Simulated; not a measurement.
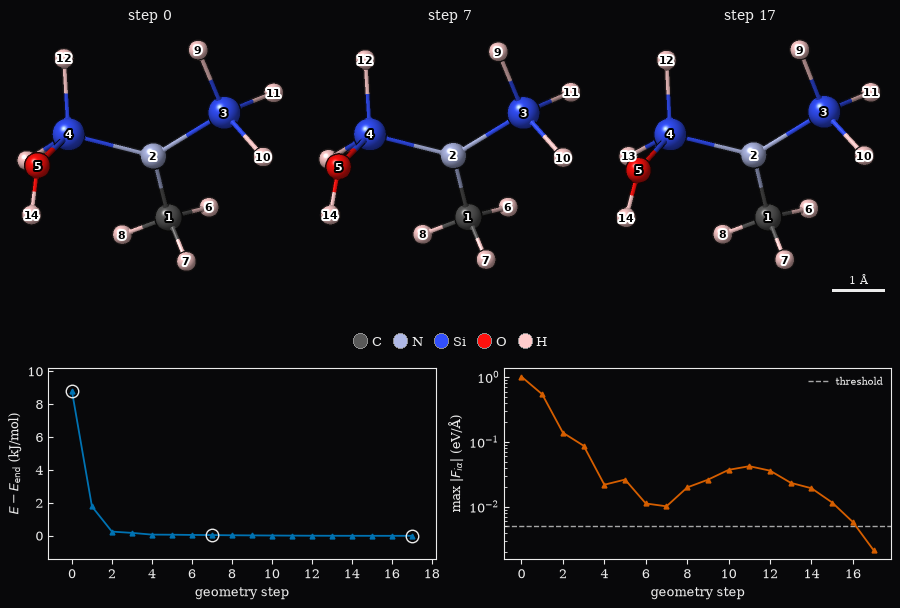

Frames of a relaxation of CH$_{9}$NOSi$_{2}$, marked on the history of the run. A ball-and-stick model, seen from a free direction.

The start comes from PBE-D4/def2-SVP.

Theory: RKS PBE0-D4/def2-TZVP. Settings: force threshold 0.005 eV/Å; at most 150 steps.

Q: What happens along the run?

A: H14 moves most after the best rigid fit: 0.18 Å. Largest moves by element: H 0.18 Å, O 0.12 Å, C 0.06 Å, Si 0.05 Å, N 0.03 Å. Among the contacts that change: Si4–O5 1.684 → 1.648 Å, N2–Si4 1.753 → 1.719 Å, N2–Si3 1.763 → 1.730 Å, Si3–H10 1.510 → 1.491 Å. Among the angles between lasting bonds that change: Si4–O5–H14 115.3° → 118.3°. The energy falls by 8.80 kJ/mol in 17 geometry steps. The largest force component goes from 1 to 0.0021 eV/Å. Cost: 78 s on 4 threads of Arm Neoverse V1, on a shared host. From step 0 to 7: O and H atoms move most (0.07 Å), energy −8.75 kJ/mol. From step 7 to 17: H14 moves most (0.13 Å), energy −0.04 kJ/mol.
